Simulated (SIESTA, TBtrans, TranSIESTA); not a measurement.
# Green-function transport: 1 layer of CaO(001) between Pb(100) leads, first of a series, part 5 of 5

Aim: the trend of the conductance over a series that starts from 1 layer of CaO(001) between Pb(100) leads. The current runs along the third cell vector; the first and last atoms are layers of the leads.

SIESTA 5.4.2, TranSIESTA 5.4.2 and TBtrans 5.4.2; PBE, numerical atomic orbitals (DZP), PseudoDojo norm-conserving files converted to PSML; Green functions with half-infinite leads (the session's first sound run).

So far, transmission at the Fermi level: step 4 (transmission at zero bias, 15 atoms, case layers 1) 0.492; step 6 (16 atoms, case layers 2) 0.0976; step 8 (19 atoms, case layers 3) 0.0244; step 10 (20 atoms, case layers 4) 0.00513; step 12 (23 atoms, case layers 5) 0.00137.

### 13. The junction at zero bias, 24 atoms, case layers 6

This step: PBE, numerical atomic orbitals (DZP), PseudoDojo norm-conserving files converted to PSML; open system by non-equilibrium Green functions (TranSIESTA 5.4.2).

System of this step: 6 layers of CaO(001) between Pb(100) leads. The cell holds 24 atoms: 12 Pb, 6 O and 6 Ca. Cell: a = 3.557 Å, b = 3.557 Å, c = 44.615 Å, α = 90.0°, β = 90.0°, γ = 90.0°. Regions: left electrode layer, 4 atoms (4 Pb); scattering region, 16 atoms (4 Pb, 6 O and 6 Ca); right electrode layer, 4 atoms (4 Pb). The structure's axis is c.

Changed here: layers 6.

The input, DEV.fdf:

```
SystemLabel DEV
NumberOfAtoms 24
NumberOfSpecies 3
%block ChemicalSpeciesLabel
  1 82 Pb
  2 8 O
  3 20 Ca
%endblock ChemicalSpeciesLabel
LatticeConstant 1.0 Ang
%block LatticeVectors
  3.556747 0.000000 0.000000
  0.000000 3.556747 0.000000
  0.000000 0.000000 44.615000
%endblock LatticeVectors
AtomicCoordinatesFormat Ang
%block AtomicCoordinatesAndAtomicSpecies
  0.000000 0.000000 1.257500 1
  1.778374 1.778374 3.772500 1
  0.000000 0.000000 6.287500 1
  1.778374 1.778374 8.802500 1
  0.000000 0.000000 11.317500 1
  1.778374 1.778374 13.832500 1
  1.778374 1.778374 16.432500 2
  0.000000 0.000000 16.432500 3
  0.000000 0.000000 18.782500 2
  1.778374 1.778374 18.782500 3
  1.778374 1.778374 21.132500 2
  0.000000 0.000000 21.132500 3
  0.000000 0.000000 23.482500 2
  1.778374 1.778374 23.482500 3
  1.778374 1.778374 25.832500 2
  0.000000 0.000000 25.832500 3
  0.000000 0.000000 28.182500 2
  1.778374 1.778374 28.182500 3
  0.000000 0.000000 30.782500 1
  1.778374 1.778374 33.297500 1
  0.000000 0.000000 35.812500 1
  1.778374 1.778374 38.327500 1
  0.000000 0.000000 40.842500 1
  1.778374 1.778374 43.357500 1
%endblock AtomicCoordinatesAndAtomicSpecies
XC.Functional GGA
XC.Authors PBE
PAO.BasisSize DZP
PAO.EnergyShift 0.01 Ry
PAO.SplitNorm 0.15
Mesh.Cutoff 300 Ry
ElectronicTemperature 300 K
Spin non-polarized
MaxSCFIterations 200
SCF.MustConverge true
SCF.DM.Tolerance 0.002
SCF.H.Tolerance 0.03 eV
TS.SCF.DM.Tolerance 0.0001
TS.SCF.H.Tolerance 2.205e-04 Ry
SCF.Mixer.Method Pulay
SCF.Mixer.Weight 0.05
SCF.Mixer.History 10
WriteMullikenPop 1
%block kgrid.MonkhorstPack
  8 0 0 0.0
  0 8 0 0.0
  0 0 2 0.0
%endblock kgrid.MonkhorstPack
%block TS.Elecs
  Left
  Right
%endblock TS.Elecs
%block TS.Elec.Left
  HS ELEC.TSHS
  DM-init bulk
  chemical-potential Left
  semi-inf-direction -A3
  electrode-position 1
  bulk true
  Eta 0.0001 eV
  Out-of-core true
  tbt.Out-of-core false
%endblock TS.Elec.Left
%block TS.Elec.Right
  HS ELEC.TSHS
  DM-init bulk
  chemical-potential Right
  semi-inf-direction +A3
  electrode-position end -1
  bulk true
  Eta 0.0001 eV
  Out-of-core true
  tbt.Out-of-core false
%endblock TS.Elec.Right
%block TS.ChemPots
  Left
  Right
%endblock TS.ChemPots
%block TS.ChemPot.Left
  mu V/2
  contour.eq
    begin
      C-Left
      T-Left
    end
%endblock TS.ChemPot.Left
%block TS.Contour.C-Left
  part circle
  from -70.0 eV + V/2 to -10 kT + V/2
  points 40
  method g-legendre
%endblock TS.Contour.C-Left
%block TS.Contour.T-Left
  part tail
  from prev to inf
  points 10
  method g-fermi
%endblock TS.Contour.T-Left
%block TS.ChemPot.Right
  mu -V/2
  contour.eq
    begin
      C-Right
      T-Right
    end
%endblock TS.ChemPot.Right
%block TS.Contour.C-Right
  part circle
  from -70.0 eV - V/2 to -10 kT - V/2
  points 40
  method g-legendre
%endblock TS.Contour.C-Right
%block TS.Contour.T-Right
  part tail
  from prev to inf
  points 10
  method g-fermi
%endblock TS.Contour.T-Right
TS.Elecs.Neglect.Principal true
TS.Contours.Eq.Pole 2.5 eV
%block TS.Contours.nEq
  neq
%endblock TS.Contours.nEq
%block TS.Contour.nEq.neq
  part line
  from -|V|/2 - 5 kT to |V|/2 + 5 kT
  delta 0.02 eV
  method mid-rule
%endblock TS.Contour.nEq.neq
Diag.ParallelOverK true
SaveElectrostaticPotential true
DM.UseSaveDM true
SolutionMethod transiesta
TS.Voltage 0 eV
TS.SCF.dQ.Converge false
TS.Contours.nEq.Eta 0.005 eV
```

On the command line:

```bash
$ OMP_NUM_THREADS=1 mpirun -n 4 siesta DEV.fdf > s5.scf0.out
```

The log of the run:

```text
[...]
initatomlists: Number of atoms, orbitals, and projectors:     24   348   402
siesta: k-grid: Number of k-points = 77
ts: Voltage                                         =    0.0000 Volts
Attempting to read DM, EDM from TSDE file... Failed...
Attempting to read DM from file... Failed...
InitMesh: MESH = 40 x 40 x 480 = 768000
[...]
iscf     Eharris(eV)        E_KS(eV)     FreeEng(eV)     dDmax    Ef(eV) dHmax(eV)
[...]
ts-scf:   85   -36353.563148   -36353.562204   -36353.562204  0.000151 -3.487719  0.017115
[...]
ts-scf:   87   -36353.583641   -36353.571364   -36353.571364  0.000433 -3.487719  0.005866
ts-q:   151.247    55.251     0.755    55.251     0.755  0.770E-02
ts-scf:   88   -36353.577693   -36353.574543   -36353.574543  0.000079 -3.487719  0.002966
[...]
SCF Convergence by DM+H criterion
max |DM_out - DM_in|         :     0.0000787014
max |H_out - H_in|      (eV) :     0.0029659544
     Q(TS) - Q(dev)          :     0.0076993183
SCF cycle converged after 88 iterations
Total charge                  [Q]  :    264.00770
Excess charge                [dQ]  :  7.69932E-03
siesta:         Total =  -31998.948365
siesta:         Fermi =      -3.487719
Job completed
```

The job ended after 9.9 min (4 MPI ranks of Intel Xeon at 2.60GHz (Ice Lake), shared host; peak memory 1.3 GiB).

The potential energy less E_F, planar mean oscillates, so the rows of the table below give means over windows of 2.51 Å about each position, cut where the curve ends. Its first 14 maxima inside the range that stand out by 2 % of the span (Å: eV): 2.5: 0.163, 5.0: 0.185, 7.6: 0.159, 10.1: 0.151, 12.5: 0.159, 15.2: -0.321, 17.6: -1.53, 20.0: -1.56, 22.3: -1.55, 24.7: -1.59, 27.0: -1.54, 29.5: -0.324, 32.0: 0.121, 34.6: 0.201. Its first 14 minima: 1.3: -11.2, 3.7: -11.1, 6.2: -11.1, 8.8: -11.1, 11.3: -11.1, 13.8: -11.0, 16.4: -19.4, 18.8: -19.9, 21.1: -19.9, 23.5: -19.9, 25.7: -19.4, 28.2: -19.8, 30.9: -10.9, 33.4: -11.0.

Electrostatic, planar mean. The potential energy less E_F, planar mean by z; means over each step:

| z (Å) | potential energy less E_F, planar mean (eV) |
| --- | --- |
| 1.25 | -5.18 |
| 3.76 | -5.16 |
| 6.27 | -5.13 |
| 8.79 | -5.10 |
| 11.29 | -5.11 |
| 13.80 | -5.23 |
| 16.31 | -7.56 |
| 18.82 | -7.90 |
| 21.33 | -7.93 |
| 23.84 | -8.00 |
| 26.35 | -8.12 |
| 28.86 | -7.31 |
| 31.37 | -5.11 |
| 33.88 | -5.10 |
| 36.40 | -5.10 |
| 38.91 | -5.15 |
| 41.41 | -5.16 |
| 43.92 | -6.59 |

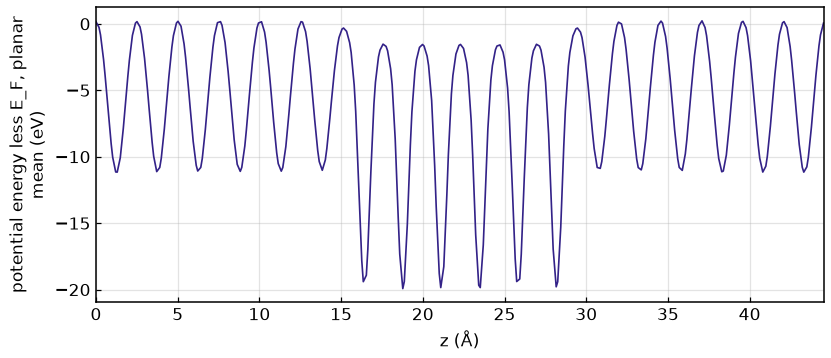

Potential energy less E_F, planar mean, plotted against z.

The open region is not held to a fixed charge; it ends 0.0077 electron over neutrality, which is small. The largest force on an atom between the electrode layers and over 3 Å from them is 1.1 eV/Å, so this geometry lies well off its minimum at this level.

### 14. Transmission at zero bias, 24 atoms, case layers 6

This step: PBE, numerical atomic orbitals (DZP), PseudoDojo norm-conserving files converted to PSML; open system by non-equilibrium Green functions (TBtrans 5.4.2).

The input, TBT.fdf:

```
TS.Voltage 0 eV
%block TBT.k
  14 0 0 0.0
  0 14 0 0.0
  0 0 1 0.0
%endblock TBT.k
%block TBT.Contour.line
  from -1.02 eV to 1.02 eV
  delta 0.04 eV
  method mid-rule
%endblock TBT.Contour.line
TBT.T.Bulk true
TBT.DOS.Gf true
TBT.T.Eig 0
TBT.Elecs.Eta 0.0001 eV
%include DEV.fdf
```

On the command line:

```bash
$ OMP_NUM_THREADS=1 mpirun -n 4 tbtrans TBT.fdf > s5.tbt0.out
```

The log of the run:

```text
[set-up: chosen lines alone; mixer, timer, moment and ruler lines and repeats of a warning are left out throughout]
                           *  WELCOME TO TBtrans  *
reinit: Reading from file TBT.fdf
reinit: System Label: DEV
tbt: Number of transport k-points = 100
tbt: Electronic temperature (reference)             =  300.0000 K
tbt: No applied bias
tbt:           >> Electrodes <<
tbt: >> Left
tbt:   Chemical shift                               =    0.000000 eV
tbt:   Electronic temperature                       =  300.000000 K
[...]
tbt:   Chemical shift                               =    0.000000 eV
tbt:   Electronic temperature                       =  300.000000 K
tbt:   Electrode self-energy imaginary Eta          =  0.1000E-03 eV
ts:              >> TBtrans contour <<
 Left principal cell is perfect!
 Right principal cell is perfect!
Region (16): [A]-device
  [ 5 -- 20 ]
  [ 1 -- 4 ]
  [ 21 -- 24 ]
  [ 16 -- 20 ]
Region (4): [TRI] device region
tbt: [memory] sum of electrode and sparse: 6.948 MB
tbt: Estimated file size of DEV.TBT.nc: 6.837 MB
[...]
Currents (ensure entire Fermi function window):
Left -> Right, V [V] / I [A]:  0.00000     V /  0.00000     A
Left -> Right, V [V] / P [W]:  0.00000     V /  0.00000     W
```

Run time: 44 s. Hardware: 4 MPI ranks; peak memory 0.24 GiB.

One spin. Transmission against energy, zero at the Fermi level:

| energy (eV) | transmission |
| --- | --- |
| -1.000 | 1.7e-4 |
| -0.880 | 1.8e-4 |
| -0.760 | 1.9e-4 |
| -0.640 | 2.0e-4 |
| -0.520 | 2.3e-4 |
| -0.400 | 2.6e-4 |
| -0.280 | 3.0e-4 |
| -0.160 | 3.4e-4 |
| -0.040 | 3.8e-4 |
| 0.000 | 4.0e-4 |
| 0.040 | 4.2e-4 |
| 0.160 | 4.9e-4 |
| 0.280 | 6.1e-4 |
| 0.400 | 7.9e-4 |
| 0.520 | 0.00113 |
| 0.640 | 0.00170 |
| 0.760 | 0.00278 |
| 0.880 | 0.00500 |
| 1.000 | 0.00947 |

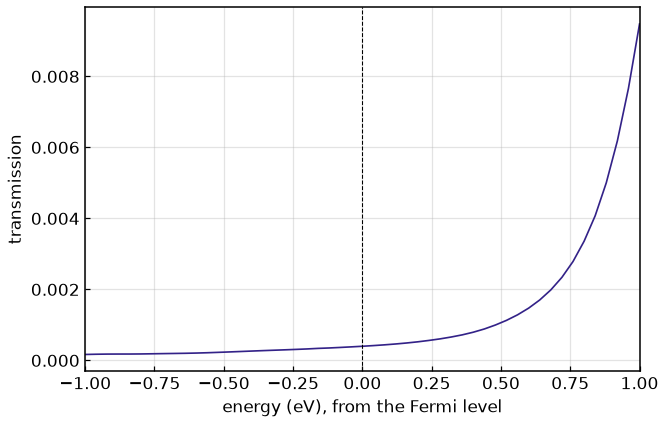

Transmission against energy.

The conductance is 4.0e-4 G0, 8.0e-4 times that of the case layers 1. The thermopower is negative, since T(E) rises through the Fermi level. Per area that is a resistance of 4.09 Ω µm².

### 15. The junction at zero bias, 27 atoms, case layers 7

This step: PBE, numerical atomic orbitals (DZP), PseudoDojo norm-conserving files converted to PSML; open system by non-equilibrium Green functions (TranSIESTA 5.4.2).

System of this step: 7 layers of CaO(001) between Pb(100) leads. The cell holds 27 atoms: 13 Pb, 7 O and 7 Ca. Cell: a = 3.557 Å, b = 3.557 Å, c = 49.480 Å, α = 90.0°, β = 90.0°, γ = 90.0°. Regions: left electrode layer, 4 atoms (4 Pb); scattering region, 19 atoms (5 Pb, 7 O and 7 Ca); right electrode layer, 4 atoms (4 Pb). The structure's axis is c.

Changed here: layers 7.

Changes to DEV.fdf since step 13:

```diff
@@ -1,3 +1,3 @@
 SystemLabel DEV
-NumberOfAtoms 24
+NumberOfAtoms 27
 NumberOfSpecies 3
@@ -12,3 +12,3 @@
   0.000000 3.556747 0.000000
-  0.000000 0.000000 44.615000
+  0.000000 0.000000 49.480000
 %endblock LatticeVectors
@@ -34,8 +34,11 @@
   1.778374 1.778374 28.182500 3
-  0.000000 0.000000 30.782500 1
-  1.778374 1.778374 33.297500 1
-  0.000000 0.000000 35.812500 1
-  1.778374 1.778374 38.327500 1
-  0.000000 0.000000 40.842500 1
-  1.778374 1.778374 43.357500 1
+  1.778374 1.778374 30.532500 2
+  0.000000 0.000000 30.532500 3
+  1.778374 1.778374 33.132500 1
+  0.000000 0.000000 35.647500 1
+  1.778374 1.778374 38.162500 1
+  0.000000 0.000000 40.677500 1
+  1.778374 1.778374 43.192500 1
+  0.000000 0.000000 45.707500 1
+  1.778374 1.778374 48.222500 1
 %endblock AtomicCoordinatesAndAtomicSpecies
```

On the command line:

```bash
$ OMP_NUM_THREADS=1 mpirun -n 4 siesta DEV.fdf > s6.scf0.out
```

The log of the run:

```text
[...]
initatomlists: Number of atoms, orbitals, and projectors:     27   388   451
siesta: k-grid: Number of k-points = 77
ts: Voltage                                         =    0.0000 Volts
Attempting to read DM, EDM from TSDE file... Failed...
Attempting to read DM from file... Failed...
InitMesh: MESH = 40 x 40 x 540 = 864000
[...]
iscf     Eharris(eV)        E_KS(eV)     FreeEng(eV)     dDmax    Ef(eV) dHmax(eV)
[...]
ts-scf:   25   -39772.370849   -39772.387685   -39772.387685  0.000739 -3.534736  0.086843
[...]
ts-scf:   27   -39772.404748   -39772.408023   -39772.408023  0.000081 -3.534736  0.007165
ts-q:   181.270    55.251     0.753    55.251     0.729  0.350E-02
ts-scf:   28   -39772.405298   -39772.406655   -39772.406655  0.000035 -3.534736  0.000748
[...]
SCF Convergence by DM+H criterion
max |DM_out - DM_in|         :     0.0000346230
max |H_out - H_in|      (eV) :     0.0007481363
     Q(TS) - Q(dev)          :     0.0035030670
SCF cycle converged after 28 iterations
Total charge                  [Q]  :    294.00350
Excess charge                [dQ]  :  3.50307E-03
siesta:         Total =  -35417.780476
siesta:         Fermi =      -3.534736
Job completed
```

It took 4.9 min on 4 MPI ranks; peak memory 1.3 GiB.

The potential energy less E_F, planar mean oscillates, so the rows of the table below give means over windows of 2.47 Å about each position, cut where the curve ends. Its first 14 maxima inside the range that stand out by 2 % of the span (Å: eV): 2.5: 0.186, 4.9: 0.137, 7.6: 0.192, 10.1: 0.203, 12.6: 0.161, 15.2: -0.342, 17.7: -1.56, 20.0: -1.55, 22.3: -1.56, 24.6: -1.54, 26.9: -1.58, 29.4: -1.54, 31.9: -0.371, 34.4: 0.159. Its first 14 minima: 1.3: -11.1, 3.8: -11.1, 6.3: -11.1, 8.8: -11.1, 11.4: -11.1, 13.8: -11.0, 16.5: -19.6, 18.7: -19.3, 21.2: -19.8, 23.5: -19.9, 25.7: -19.4, 28.2: -19.8, 30.5: -19.8, 33.2: -11.0.

Electrostatic, planar mean. Potential energy less E_F, planar mean against z; means over each step:

| z (Å) | potential energy less E_F, planar mean (eV) |
| --- | --- |
| 1.24 | -5.22 |
| 3.71 | -5.21 |
| 6.17 | -5.19 |
| 8.64 | -5.18 |
| 11.11 | -5.18 |
| 13.58 | -5.25 |
| 16.05 | -7.54 |
| 18.52 | -8.03 |
| 20.99 | -8.00 |
| 23.46 | -7.99 |
| 25.93 | -7.99 |
| 28.40 | -8.01 |
| 30.87 | -7.57 |
| 33.34 | -5.26 |
| 35.81 | -5.19 |
| 38.28 | -5.21 |
| 40.75 | -5.19 |
| 43.22 | -5.20 |
| 45.69 | -5.21 |
| 48.16 | -5.24 |

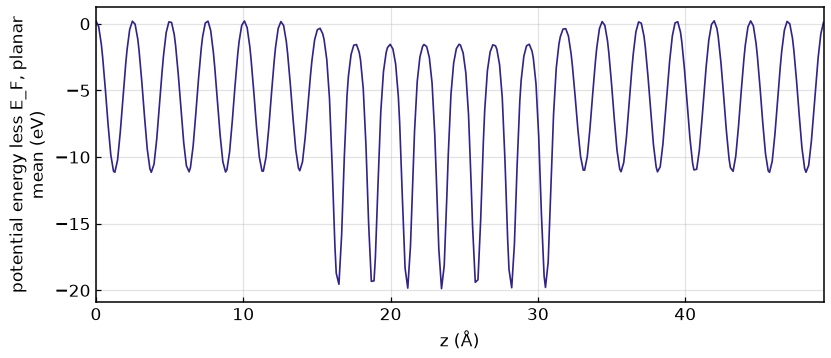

Potential energy less E_F, planar mean, plotted against z.

The open region is not held to a fixed charge; it ends 0.0035 electron over neutrality, which is small. The largest force on an atom between the electrode layers and over 3 Å from them is 1.1 eV/Å, so this geometry lies well off its minimum at this level.

### 16. T(E) at 0 V, 27 atoms, case layers 7

This step: PBE, numerical atomic orbitals (DZP), PseudoDojo norm-conserving files converted to PSML; open system by non-equilibrium Green functions (TBtrans 5.4.2).

TBT.fdf is that of step 14.

On the command line:

```bash
$ OMP_NUM_THREADS=1 mpirun -n 4 tbtrans TBT.fdf > s6.tbt0.out
```

The log of the run:

```text
[set-up: chosen lines alone; mixer, timer, moment and ruler lines and repeats of a warning are left out throughout]
                           *  WELCOME TO TBtrans  *
reinit: Reading from file TBT.fdf
reinit: System Label: DEV
tbt: Number of transport k-points = 100
tbt: Electronic temperature (reference)             =  300.0000 K
tbt: No applied bias
tbt:           >> Electrodes <<
tbt: >> Left
tbt:   Chemical shift                               =    0.000000 eV
tbt:   Electronic temperature                       =  300.000000 K
[...]
tbt:   Chemical shift                               =    0.000000 eV
tbt:   Electronic temperature                       =  300.000000 K
tbt:   Electrode self-energy imaginary Eta          =  0.1000E-03 eV
ts:              >> TBtrans contour <<
 Left principal cell is perfect!
 Right principal cell is perfect!
Region (19): [A]-device
  [ 5 -- 23 ]
  [ 1 -- 4 ]
  [ 24 -- 27 ]
  [ 20 -- 23 ]
Region (4): [TRI] device region
tbt: [memory] sum of electrode and sparse: 7.539 MB
tbt: Estimated file size of DEV.TBT.nc: 7.615 MB
[...]
Currents (ensure entire Fermi function window):
Left -> Right, V [V] / I [A]:  0.00000     V /  0.00000     A
Left -> Right, V [V] / P [W]:  0.00000     V /  0.00000     W
```

Wall time 47 s (4 MPI ranks); peak memory 0.22 GiB.

One spin. Transmission against energy, zero at the Fermi level:

| energy (eV) | transmission |
| --- | --- |
| -1.000 | 3.5e-5 |
| -0.920 | 3.7e-5 |
| -0.800 | 3.9e-5 |
| -0.720 | 4.2e-5 |
| -0.600 | 4.7e-5 |
| -0.520 | 5.3e-5 |
| -0.400 | 6.3e-5 |
| -0.320 | 7.0e-5 |
| -0.200 | 8.4e-5 |
| -0.120 | 9.5e-5 |
| 0.000 | 1.2e-4 |
| 0.120 | 1.5e-4 |
| 0.200 | 1.8e-4 |
| 0.320 | 2.6e-4 |
| 0.400 | 3.4e-4 |
| 0.480 | 4.8e-4 |
| 0.600 | 8.5e-4 |
| 0.720 | 0.00174 |
| 0.800 | 0.00311 |
| 0.880 | 0.00579 |
| 1.000 | 0.0121 |

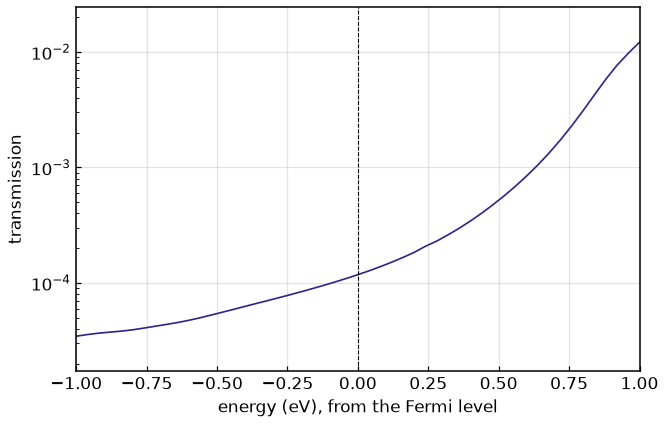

Transmission against energy.

The conductance is 1.2e-4 G0, 2.4e-4 times that of the case layers 1. The thermopower is negative, since T(E) rises through the Fermi level. By hand: Mott's formula S = −(π²k²T/3e) d ln T/dE has the factor 7.33 µV/K × eV at 300 K; T(−0.05 eV) = 1.08e-4 and T(+0.05 eV) = 1.30e-4 give a slope of 1.90 per eV and S ≈ -13.9 µV/K, against -14.1 from the full integral. Per area that is a resistance of 13.7 Ω µm².

### 17. Side by side

The series side by side:

| case | conductance (G₀) |
| --- | --- |
| layers 1 | 0.4971 |
| layers 2 | 0.09670 |
| layers 3 | 0.02426 |
| layers 4 | 0.005120 |
| layers 5 | 0.001369 |
| layers 6 | 3.99e-4 |
| layers 7 | 1.19e-4 |

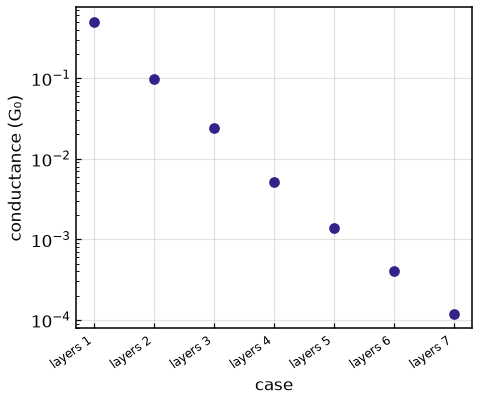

The series as plots.

The runs together. The transmission by energy, zero at the Fermi level:

| energy (eV) | layers 1 | layers 2 | layers 3 | layers 5 | layers 6 | layers 7 |
| --- | --- | --- | --- | --- | --- | --- |
| -1.000 | 0.422 | 0.0926 | 0.0270 | 7.8e-4 | 1.7e-4 | 3.5e-5 |
| -0.880 | 0.503 | 0.103 | 0.0271 | 8.3e-4 | 1.8e-4 | 3.8e-5 |
| -0.800 | 0.513 | 0.0957 | 0.0249 | 8.2e-4 | 1.8e-4 | 3.9e-5 |
| -0.600 | 0.455 | 0.0782 | 0.0212 | 8.8e-4 | 2.1e-4 | 4.7e-5 |
| -0.400 | 0.482 | 0.0974 | 0.0274 | 0.00110 | 2.6e-4 | 6.3e-5 |
| -0.200 | 0.504 | 0.120 | 0.0306 | 0.00126 | 3.2e-4 | 8.4e-5 |
| -0.120 | 0.506 | 0.120 | 0.0281 | 0.00131 | 3.5e-4 | 9.5e-5 |
| 0.000 | 0.492 | 0.0976 | 0.0244 | 0.00137 | 4.0e-4 | 1.2e-4 |
| 0.160 | 0.514 | 0.0725 | 0.0191 | 0.00146 | 4.9e-4 | 1.7e-4 |
| 0.200 | 0.471 | 0.101 | 0.0189 | 0.00150 | 5.2e-4 | 1.8e-4 |
| 0.240 | 0.451 | 0.0700 | 0.0459 | 0.00231 | 5.6e-4 | 2.1e-4 |
| 0.400 | 0.405 | 0.0645 | 0.0174 | 0.00184 | 7.9e-4 | 3.4e-4 |
| 0.600 | 0.447 | 0.0621 | 0.0173 | 0.00268 | 0.00147 | 8.5e-4 |
| 0.720 | 0.449 | 0.0567 | 0.0174 | 0.00347 | 0.00234 | 0.00174 |
| 0.800 | 0.445 | 0.0632 | 0.0529 | 0.00435 | 0.00336 | 0.00311 |
| 1.000 | 0.431 | 0.0634 | 0.0200 | 0.00754 | 0.00947 | 0.0121 |

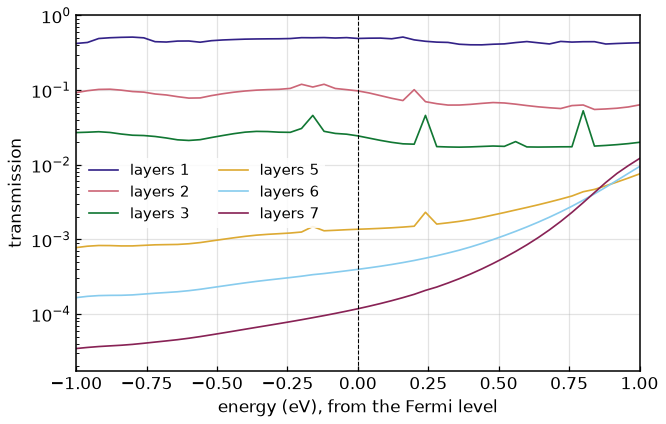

Transmission against energy.

### 18. The series

This step: conductance over a series of junctions (SIESTA post-processed).

The members are gathered to read the trend.

Table of conductance by layers:

| layers | conductance (G0 = 2e²/h, a cell) |
| --- | --- |
| 1.00 | 0.497 |
| 2.00 | 0.0967 |
| 3.00 | 0.0243 |
| 4.00 | 0.00512 |
| 5.00 | 0.00137 |
| 6.00 | 4.0e-4 |
| 7.00 | 1.2e-4 |

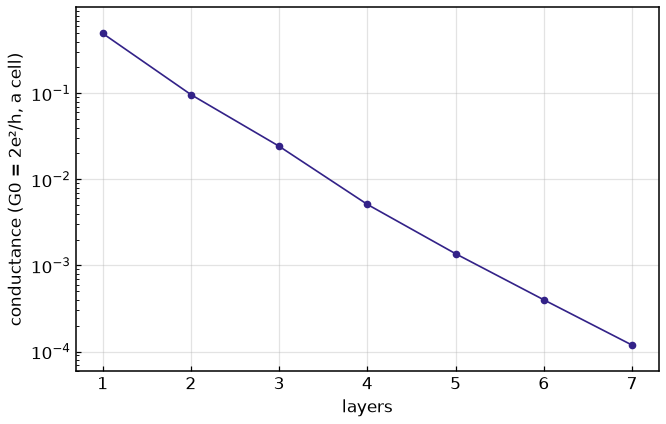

Conductance against layers.

### 19. Results

- conductance, layers 1: 0.497 G₀
- conductance, layers 7: 1.2e-4 G₀

What this shows: The conductance goes from 0.497 to 1.2e-4 G0 as the number of layers goes from 1 to 7, falling at every step. Past the first member it decays as exp(−βx) with β = 1.35 per layer. By hand from the second and last members: ln(0.0967 / 1.2e-4) / (7 − 2) = 1.34. In the case layers 1 the junction passes 33 % of what the lead's channels allow. The geometry stands as built, unrelaxed. The transverse mesh and the energy step were not refined, so the conductance is not shown to be converged. TranSIESTA warns that the electrodes have fewer than the 20 k-points along the current that it recommends. The film is strained to the lead's lattice, with one termination and registry. Spin-orbit coupling is left out. Of the session's 25 records, 9 are not shown: repeated electrode runs and relaxations, cycles of the same form as earlier ones, some side tests of settings, or summaries that rest on unsound runs.

[Logs are printed without paths, hosts, clocks, repeated set-up lines and the standing remarks that a program may print on its own settings, such as how far it seeks lower states.]

[Hosts, paths, dates, database ids (printed as entryN), source tags and the programs' standing remarks are cut or masked in the printed files.]

[The hand estimate by Mott's formula is printed only where it lies within 25 % of the full integral.]
